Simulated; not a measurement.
**Single-point calculation, with input and output: GaRe$_{2}$Sb$_{3}$**

The run: single-point calculation of GaRe$_{2}$Sb$_{3}$ (P6/mmm, 6 atoms in the cell). Method and program: DFT PBE, scalar-relativistic, plane waves, PAW, spin-polarised.

The structure was made by a generator, so it may or may not be a known phase. Figures and captions count atoms from 1; the log counts them from 0 in places.

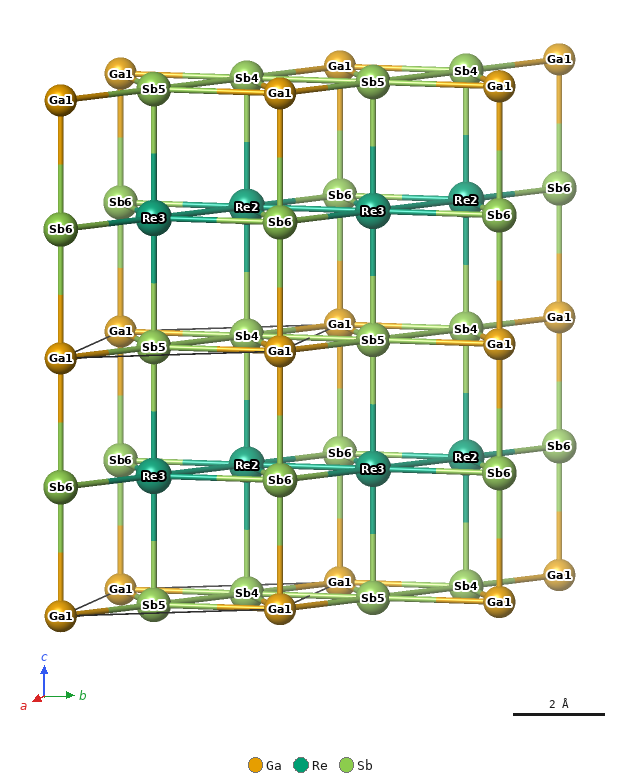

*The structure (ball-and-stick view of the cell of the calculation, repeated 1 × 2 × 2, seen slightly off an axis; atoms are numbered from 1 in the order of the input).*

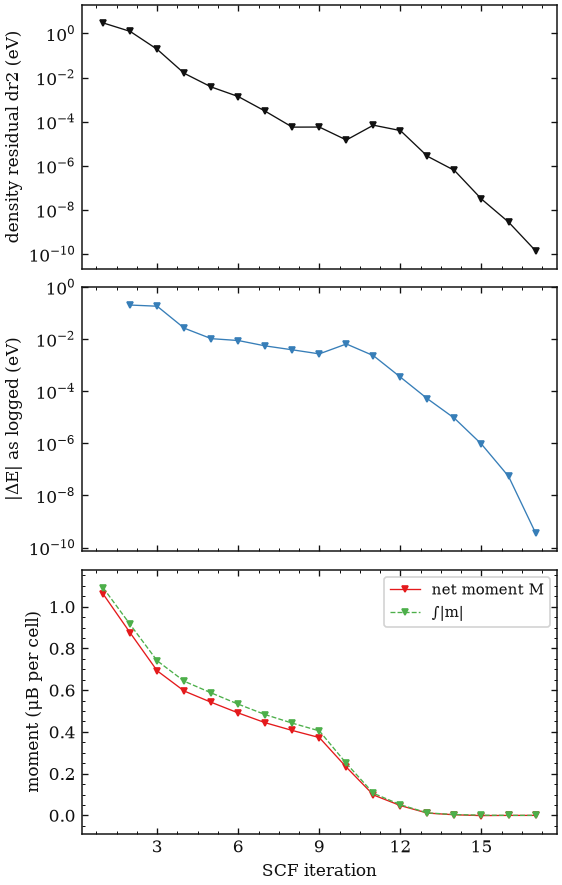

*Convergence of the self-consistent field: density residual dr2, size of the energy change and magnetic moment against the SCF iteration.*

The residual comes down, with one marked jump up, by a factor of about 5, at step 11. The net moment goes from 1.1 to 0.0 μB per cell, and ∫|m| falls to zero.

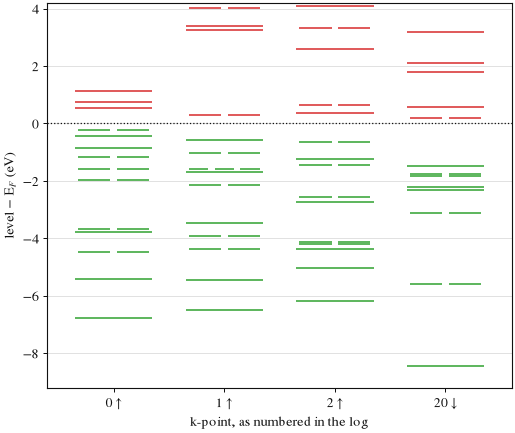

*Kohn–Sham levels near the Fermi level (dotted) at the few k-points that the log prints; levels within 0.02 eV of each other stand side by side.*

The system is metallic on the full mesh.

The input and output of the run follow.

## Input
```yaml
crystal:
  lattice:
    - [4.9959271507, 0.0, 0.0]
    - [-2.4979635753, 4.3265998279, 0.0]
    - [0.0, 0.0, 5.7266508402]
  atoms:
    - { symbol: Ga, position: [0.0, 0.0, 0.0] }
    - { symbol: Re, position: [0.3333333333, 0.6666666667, 0.5], spin: 1.0 }
    - { symbol: Re, position: [0.6666666667, 0.3333333333, 0.5], spin: 1.0 }
    - { symbol: Sb, position: [0.3333333333, 0.6666666667, 0.0] }
    - { symbol: Sb, position: [0.6666666667, 0.3333333333, 0.0] }
    - { symbol: Sb, position: [0.0, 0.0, 0.5] }
basis:
  ecutwfc: 420
kpoints:
  mp_grid: { grid: [6, 6, 4] }
hamiltonian:
  xc: pbe
scf:
  occupations: { method: gaussian, width: 0.1 }
  lower_state_search: "off"
output:
  forces: true
  stress: true
  eigenvalues: true
  populations: true
magnetization:
  spin_polarized: true
```

Launched with:
```bash
dft run input.yaml --threads 1 --pin off --max-ram 2560MiB --backend cpu --events-out ev --progress --plain --runs-dir out
```

## What the program printed
```
Engine: dft, x86_64-unknown-linux-gnu
Pseudopotentials: kind: paw
Pseudopotential: Ga, paw, valence charge 13, recommended cutoff 420 eV (normal), Ga.paw
Pseudopotential: Re, paw, valence charge 15, recommended cutoff 420 eV (normal), Re.paw
Pseudopotential: Sb, paw, valence charge 15, recommended cutoff 420 eV (normal), Sb.paw
Functional definition: PBE
  parameter kappa = 0.804
  parameter beta = 0.06672455060314922
  exchange = pbe_x(kappa = kappa, mu = beta*pi^2/3)
  correlation = pbe_c(beta = beta)
Crystal: 6 atoms, lattice volume = 123.784 Å³
Basis set: ecut = 420 eV, 2437 PW (Γ), exchange–correlation on 72×72×80 points (8 copies of the dense FFT grid, shifted against one another)
Bands: 54, of which v1, the nominal top of the filled ones, is band 44 counted from 1 (43 counted from 0)
Symmetry: 24 space group operations
Space group: P6/mmm (ITA 191), of the structure as read, at distance tolerance 5.0e-5 Å
Magnetic group: BNS 191.233 (UNI 1463), of the structure as read, at distance tolerance 5.0e-5 Å
k-points: 21 of 144
Non-local potential: Ga, projectors of the file, l = 0: 2, l = 1: 2, l = 2: 3, l = 3: 1
Non-local potential: Re, projectors of the file, l = 0: 3, l = 1: 2, l = 2: 2, l = 3: 1
Non-local potential: Sb, projectors of the file, l = 0: 2, l = 1: 2, l = 2: 2, l = 3: 2
PAW form: soft (Blöchl's): semilocal exchange-correlation on the pseudo side does not see the compensation charge
PAW one-centre angular grid: Ga, 590 points (default); XC on 64 Gauss nodes
PAW one-centre angular grid: Re, 590 points (default); XC on 64 Gauss nodes
PAW one-centre angular grid: Sb, 590 points (default); XC on 64 Gauss nodes
Initial density: superposition of atomic densities (chi_scale 0.1, normalization cell)
Starting moments: Σ|m| = 2 μB on 2 of 6 sites
Initial wavefunctions: pseudopotential atomic-orbital guess
Functional: x = pbe(κ = 0.804, μ = 0.2195149727645171), c = pbe(β = 0.06672455060314922)
SCF iter   1: F=—  HF=-44968.511511 eV  |F-HF|=—  |Δ(HF+E_count)|=         —  Δρ=2.44e-2 (↑2.32e-2 ↓2.44e-2)  dr2=3.00e0  dr2_m=3.99e-1  M=1.061 μB ∫|m|=1.091 μB  β_m=0.30  ethr=3.10e-3  ⟨swp⟩=6.3  Hψ=8267  notcnv=0  defer=3
preconditioner: auto → Kerker (q_TF=auto, 2.577 Å⁻¹)  [metal: Δε(μ)=0.013 eV  Ē_g=9.232 eV  σ=0.100 eV  W_gap=0.07  n_scr=28 (ndim 8)  ℏωp=21.6 eV  f_vac=0.000  D(μ)=5.28/eV (n_scr^D=52)]
spin=Collinear: Kerker preconditioning applied to the charge; magnetization (m = ρ↑ − ρ↓) channel mixes plain (no charge-response kernel on spin).
SCF iter   2: F=—  HF=-44968.308443 eV  |F-HF|=—  |Δ(HF+E_count)|=   2.03e-1  Δρ=1.94e-2 (↑1.94e-2 ↓1.73e-2)  dr2=1.24e0  dr2_m=2.43e-1  M=0.875 μB ∫|m|=0.915 μB  β_m=0.30  ethr=3.10e-3  ⟨swp⟩=1.1  Hψ=2651  notcnv=0  defer=4
SCF iter   3: F=—  HF=-44968.124968 eV  |F-HF|=—  |Δ(HF+E_count)|=   1.83e-1  Δρ=1.47e-2 (↑1.47e-2 ↓1.10e-2)  dr2=1.91e-1  dr2_m=1.56e-1  M=0.693 μB ∫|m|=0.741 μB  β_m=0.30  ethr=1.41e-3  ⟨swp⟩=2.0  Hψ=2528  notcnv=0  defer=58
SCF iter   4: F=—  HF=-44968.098700 eV  |F-HF|=—  |Δ(HF+E_count)|=   2.63e-2  Δρ=9.38e-3 (↑9.38e-3 ↓9.00e-3)  dr2=1.56e-2  dr2_m=9.23e-2  M=0.596 μB ∫|m|=0.643 μB  β_m=0.30  ethr=2.17e-4  ⟨swp⟩=2.3  Hψ=4701  notcnv=0  defer=124
SCF iter   5: F=—  HF=-44968.109080 eV  |F-HF|=—  |Δ(HF+E_count)|=   1.04e-2  Δρ=7.14e-3 (↑6.70e-3 ↓7.14e-3)  dr2=3.75e-3  dr2_m=5.32e-2  M=0.542 μB ∫|m|=0.587 μB  β_m=0.30  ethr=1.78e-5  ⟨swp⟩=2.2  Hψ=3143  notcnv=0  defer=124
SCF iter   6: F=—  HF=-44968.117905 eV  |F-HF|=—  |Δ(HF+E_count)|=   8.82e-3  Δρ=5.56e-3 (↑5.06e-3 ↓5.56e-3)  dr2=1.38e-3  dr2_m=3.19e-2  M=0.491 μB ∫|m|=0.533 μB  β_m=0.30  ethr=4.26e-6  ⟨swp⟩=2.0  Hψ=3435  notcnv=0  defer=124
SCF iter   7: F=—  HF=-44968.123386 eV  |F-HF|=—  |Δ(HF+E_count)|=   5.48e-3  Δρ=4.35e-3 (↑4.35e-3 ↓4.06e-3)  dr2=2.98e-4  dr2_m=2.01e-2  M=0.444 μB ∫|m|=0.483 μB  β_m=0.30  ethr=1.57e-6  ⟨swp⟩=2.2  Hψ=3617  notcnv=0  defer=124
SCF iter   8: F=—  HF=-44968.127265 eV  |F-HF|=—  |Δ(HF+E_count)|=   3.88e-3  Δρ=3.40e-3 (↑3.40e-3 ↓3.30e-3)  dr2=5.67e-5  dr2_m=1.27e-2  M=0.407 μB ∫|m|=0.442 μB  β_m=0.30  ethr=3.39e-7  ⟨swp⟩=2.0  Hψ=3044  notcnv=0  defer=124
Mixer restart at iter 8: flushing history
spin-set hold released at iteration 8 (site moments contracting): the magnetisation degrees of freedom join the quasi-Newton model from the next iteration; the mixer history was flushed
SCF iter   9: F=—  HF=-44968.129977 eV  |F-HF|=—  |Δ(HF+E_count)|=   2.71e-3  Δρ=2.76e-3 (↑2.76e-3 ↓2.67e-3)  dr2=5.72e-5  dr2_m=8.34e-3  M=0.373 μB ∫|m|=0.405 μB  β_m=0.54  ethr=6.44e-8  ⟨swp⟩=2.3  Hψ=4025  notcnv=0  defer=124
SCF iter  10: F=—  HF=-44968.136482 eV  |F-HF|=—  |Δ(HF+E_count)|=   6.50e-3  Δρ=9.50e-4 (↑9.27e-4 ↓9.50e-4)  dr2=1.48e-5  dr2_m=9.98e-4  M=0.231 μB ∫|m|=0.249 μB  β_m=0.82  ethr=6.44e-8  ⟨swp⟩=3.0  Hψ=4577  notcnv=0  defer=124
SCF iter  11: F=—  HF=-44968.138797 eV  |F-HF|=—  |Δ(HF+E_count)|=   2.32e-3  Δρ=3.74e-4 (↑3.74e-4 ↓3.03e-4)  dr2=6.94e-5  dr2_m=1.18e-4  M=0.098 μB ∫|m|=0.106 μB  β_m=0.83  ethr=1.68e-8  ⟨swp⟩=3.2  Hψ=5862  notcnv=0  defer=124
SCF iter  12: F=—  HF=-44968.139144 eV  |F-HF|=—  |Δ(HF+E_count)|=   3.47e-4  Δρ=1.99e-4 (↑1.55e-4 ↓1.99e-4)  dr2=3.96e-5  dr2_m=2.65e-5  M=0.047 μB ∫|m|=0.051 μB  β_m=0.69  ethr=1.68e-8  ⟨swp⟩=3.1  Hψ=4805  notcnv=0  defer=124
SCF iter  13: F=—  HF=-44968.139196 eV  |F-HF|=—  |Δ(HF+E_count)|=   5.13e-5  Δρ=6.67e-5 (↑5.01e-5 ↓6.67e-5)  dr2=2.71e-6  dr2_m=3.55e-6  M=0.011 μB ∫|m|=0.012 μB  β_m=0.85  ethr=1.68e-8  ⟨swp⟩=2.6  Hψ=4146  notcnv=0  defer=124
SCF iter  14: F=—  HF=-44968.139205 eV  |F-HF|=—  |Δ(HF+E_count)|=   9.14e-6  Δρ=2.31e-5 (↑2.02e-5 ↓2.31e-5)  dr2=6.17e-7  dr2_m=4.34e-7  M=0.003 μB ∫|m|=0.004 μB  β_m=0.92  ethr=3.07e-9  ⟨swp⟩=2.0  Hψ=4028  notcnv=0  defer=124
iter 15 did not close the SCF: its close was put off for a magnetic moment that had not settled (scf_convergence_deferred on its scf_iter line)
SCF iter  15: F=-44968.139206 eV  HF=-44968.139206 eV  |F-HF|=7.42e-9  |Δ(HF+E_count)|=   9.30e-7  Δρ=4.24e-6 (↑4.12e-6 ↓4.24e-6)  dr2=3.11e-8  dr2_m=1.63e-8  M=-0.001 μB ∫|m|=0.001 μB  β_m=0.96  ethr=1.14e-10  ⟨swp⟩=9.0  Hψ=10702  notcnv=0
iter 16 did not close the SCF: its close was put off for a magnetic moment that had not settled (scf_convergence_deferred on its scf_iter line)
SCF iter  16: F=-44968.139206 eV  HF=-44968.139206 eV  |F-HF|=2.00e-9  |Δ(HF+E_count)|=   5.41e-8  Δρ=6.72e-7 (↑6.50e-7 ↓6.72e-7)  dr2=2.83e-9  dr2_m=2.93e-10  M=0.000 μB ∫|m|=0.000 μB  β_m=0.98  ethr=3.54e-11  ⟨swp⟩=2.0  Hψ=7113  notcnv=0
SCF iter  17: F=-44968.139206 eV  HF=-44968.139206 eV  |F-HF|=8.00e-11  |Δ(HF+E_count)|=  3.64e-10  Δρ=2.29e-7 (↑1.89e-7 ↓2.29e-7)  dr2=1.41e-10  dr2_m=3.54e-11  M=0.000 μB ∫|m|=0.000 μB  ethr=3.21e-12  ⟨swp⟩=1.1  Hψ=5232  notcnv=0
WARN: the starting moments were not kept: the SCF closed with an absolute magnetisation of 4.9e-5 μB, where they sum to 2 μB in size (2 sites). That is at most 0.1 of that sum. Measured as dr2_m measures the in/out step, that magnetisation stands 3.0e-10 eV from none, at or under the dr2_threshold of 1.0e-7 eV: it is no larger than a step whose dr2_m would equal this threshold. The system may hold no moment; this SCF shows only that its start led to no more than that. To try another start: raise the starting moments (crystal.atoms[].spin, magnetization.per_species, magnetization.initial_magnetization, or on a non-collinear deck that types none of these the spinor_matrix: blocks that start its atoms; where the total moment is fixed, keep their sum and leave initial_magnetization as it is; typed ones take the place of any that the run laid by itself, positive ones on a crystal's lanthanoids without a Hubbard term where scf.initial_density.shell_occupations: [] is typed) or, if the notice of its spin-set hold's release reads "site moments contracting" or "site moments show no strong build", lengthen the hold (scf.mixing.spin_hold: { on: { confirm: 4 } }). Each may lead to a state that holds a moment. A second SCF, from the converged charge density, with the starting moments and any scf.initial_density.shell_occupations laid on it anew, would have followed, and was not run: the deck does not ask for one (magnetization.retry_lost_moments is false, the default). To let it run, set magnetization.retry_lost_moments: true and run the deck again, where that key's refused combinations let it; where memory then withholds it, that run's warning says so.
SCF 1 converged in 17 iterations: F = -44968.139206 eV  dr2 = 1.41e-10
  greatest PAW one-centre occupation: 0.999 electrons in one spin orbital (limit 2), on the Re atom at site 2 (counted from 0), in its partial waves of l = 0
SCF converged after 17 iterations
Magnetization: 0.0000 μB (44.0000 up, 44.0000 down)
Absolute magnetization: 0.0000 μB (∫|ρ↑−ρ↓|, with the PAW one-centre terms)
Spin contamination: 0.0000 ħ² per cell (⟨S²⟩ above its minimum at these occupations)
Per-site moments (μB) at R_I (Å): [(-1.002716175917851e-7, 1.18112173579125), (1.8190997962289873e-5, 1.18112173579125), (1.8190997962146132e-5, 1.18112173579125), (1.3777116708003404e-6, 1.18112173579125), (1.377711670678848e-6, 1.18112173579125), (-6.741306160769428e-7, 1.18112173579125)]
Free energy (F): -44968.139206 eV
Harris-Foulkes:  -44968.139206 eV  (|F-HF|=8.00e-11)
Internal energy: -44968.112982 eV  (E = F + TS)
E sigma→0 (E₀):  -44968.126094 eV
Entropy (-TS):   -0.026224 eV (-4.371 meV/atom)
Fermi energy:    14.827588 eV
--- Per-component energies (eV) ---
  E_band       = -672.844804
  E_kinetic    = 1812.224840
  E_local      = -7799.562510  (includes V_loc(G=0)·N_el)
  E_nonlocal   = 1616.448916
  E_hartree    = 3415.599030
  E_xc         = -1289.519844
  E_vxc        = -951.600178  (∫ρ·V_xc dr)
  E_paw        = -33033.873912  (= ΣΔE_a)
  E_vpaw       = -2181.553670  (= ΣTr[D̂ρ^β])
  E_aug_tail   = -0.000284  (compensation charges beyond the density's cutoff)
  E_ewald      = -9689.429217
  E_smearing   = -0.026224  (= −TS)
  E_closure    = 0.000000  (closes the sum)
  Σ components = -44968.139206   (vs F -44968.139206, Δ=0.00e0)
--- Forces (eV/Å), atoms counted from 1 ---
  atom   1  Ga     0.00000000     0.00000000     0.00000000
  atom   2  Re     0.00000000     0.00000000     0.00000000
  atom   3  Re     0.00000000    -0.00000000    -0.00000000
  atom   4  Sb     0.00000000     0.00000000     0.00000000
  atom   5  Sb     0.00000000    -0.00000000    -0.00000000
  atom   6  Sb    -0.00000000    -0.00000000     0.00000000
  max |Σ_I F_I| component: 1.85e-17 eV/Å
--- Stress (GPa, compression-positive) ---
        0.131017      -0.000000      -0.000000
        0.000000       0.131017      -0.000000
       -0.000000      -0.000000      -0.053690
  P = ⅓ Tr σ = 0.0694 GPa (0.694 kbar)
--- Band table (eV; the first three rows and the last of 42) ---
  k-point 0 ↑: bands = ["-65.0803", "-65.0499", "-27.0571", "-27.0571", "-26.9821", "-26.9237", "-26.7938", "-26.7938", "-14.3999", "-14.3999", "-14.3084", "-14.2993", "-14.2993", "-14.2724", "-14.2724", "-14.2603", "-14.2175", "-14.2175", "-14.1979", "-14.1979", "-14.1858", "-14.1858", "-14.1657", "-0.1157", "-0.0738", "-0.0738", "-0.0210", "-0.0210", "1.8005", "4.8579", "8.0652", "9.4202", "10.3432", "10.3432", "11.0301", "11.1418", "11.1418", "12.8656", "12.8656", "13.2370", "13.2370", "13.6584", "13.6584", "13.9798", "14.3980", "14.6143", "14.6143", "15.3680", "15.5584", "15.9670", "19.6050", "19.6050", "19.9219", "19.9219"]
  k-point 1 ↑: bands = ["-65.0803", "-65.0499", "-27.0571", "-27.0571", "-26.9829", "-26.9245", "-26.7938", "-26.7938", "-14.3999", "-14.3999", "-14.3048", "-14.2994", "-14.2994", "-14.2722", "-14.2722", "-14.2599", "-14.2161", "-14.2161", "-14.1990", "-14.1990", "-14.1857", "-14.1857", "-14.1620", "-0.1133", "-0.0738", "-0.0738", "-0.0219", "-0.0219", "2.0083", "4.4421", "8.3186", "9.3625", "10.4710", "10.4710", "10.8955", "10.8955", "11.3749", "12.6867", "12.6867", "13.1310", "13.2279", "13.2279", "13.2382", "13.8098", "13.8098", "14.2358", "15.1215", "15.1215", "18.0680", "18.2212", "18.8558", "18.8558", "19.5765", "19.5765"]
  k-point 2 ↑: bands = ["-65.0803", "-65.0499", "-27.0572", "-27.0572", "-26.9837", "-26.9253", "-26.7938", "-26.7938", "-14.3999", "-14.3999", "-14.3012", "-14.2996", "-14.2996", "-14.2721", "-14.2721", "-14.2595", "-14.2144", "-14.2144", "-14.2003", "-14.2003", "-14.1856", "-14.1856", "-14.1583", "-0.1108", "-0.0739", "-0.0739", "-0.0227", "-0.0227", "2.2981", "3.9565", "8.6558", "9.7782", "10.4506", "10.6373", "10.6373", "10.7127", "10.7127", "12.0944", "12.2473", "12.2473", "13.3908", "13.3908", "13.5750", "14.1636", "14.1636", "15.1803", "15.4818", "15.4818", "17.4339", "18.1636", "18.1636", "18.9062", "19.3281", "19.3281"]
  k-point 20 ↓: bands = ["-65.0651", "-65.0651", "-27.0888", "-26.9546", "-26.9546", "-26.9261", "-26.9261", "-26.7615", "-14.4834", "-14.3848", "-14.3848", "-14.2813", "-14.2556", "-14.2365", "-14.2365", "-14.2147", "-14.2147", "-14.2120", "-14.1932", "-14.1932", "-14.1917", "-14.1916", "-14.1916", "-0.0772", "-0.0703", "-0.0703", "-0.0250", "-0.0250", "4.5377", "4.5377", "4.9012", "6.3898", "9.2407", "9.2407", "11.7002", "11.7002", "12.5196", "12.6293", "12.9942", "12.9942", "13.0667", "13.0667", "13.3323", "15.0190", "15.0190", "15.3948", "16.6314", "16.9433", "18.0090", "19.4525", "19.7405", "19.7405", "20.5063", "20.5063"]
--- Löwdin populations: 6 sites ---
  site symbol       q [e]    m [muB]
     0     Ga     13.4465    -0.0000
     1     Re     14.8840     0.0000
     2     Re     14.8840     0.0000
     3     Sb     14.6872     0.0000
     4     Sb     14.6872     0.0000
     5     Sb     14.9300    -0.0000
  spilling = 0.005467 (of n_electrons = 88.000000)
```

## File populations.tsv
```
# site	symbol	l	j	q_up	q_dn
# orbitals = lowdin
# n_electrons = 88.000000
# spilling = 0.005467
0	Ga	0_4S	-	0.749268	0.749268
0	Ga	1_4P	-	0.979249	0.979249
0	Ga	2_3D	-	4.994738	4.994738
1	Re	0_5S	-	0.986961	0.986961
1	Re	0_6S	-	0.415245	0.415245
1	Re	1_5P	-	2.995869	2.995869
1	Re	2_5D	-	3.043920	3.043899
2	Re	0_5S	-	0.986961	0.986961
2	Re	0_6S	-	0.415245	0.415245
2	Re	1_5P	-	2.995869	2.995869
2	Re	2_5D	-	3.043920	3.043899
3	Sb	0_5S	-	0.813678	0.813678
3	Sb	1_5P	-	1.532535	1.532532
3	Sb	2_4D	-	4.997405	4.997405
4	Sb	0_5S	-	0.813678	0.813678
4	Sb	1_5P	-	1.532535	1.532532
4	Sb	2_4D	-	4.997405	4.997405
5	Sb	0_5S	-	0.780620	0.780619
5	Sb	1_5P	-	1.686987	1.686988
5	Sb	2_4D	-	4.997404	4.997404
```

## Summary

- outcome: converged
- space group (tolerance 0.01 Å): P6/mmm (191)
- electrons treated: 88
- free energy: −44968.1392 eV
- Fermi energy: 14.828 eV
- gap on the k-point mesh: none (metallic)
- net moment of the cell: 0.00 μB
- integrated absolute moment: 0.00 μB
- pressure: 0.07 GPa
- largest force (length of the vector): under 0.001 eV/Å
- hardware: 1 thread of Intel Xeon @ 2.50GHz (Skylake/Cascade Lake), 16 GiB of memory available, shared host
- wall time: 27 s
- peak memory: 0.66 GiB

## Remarks

Warnings of the run: some starting moments were not kept. Spin–orbit coupling is left out, which matters for Re.
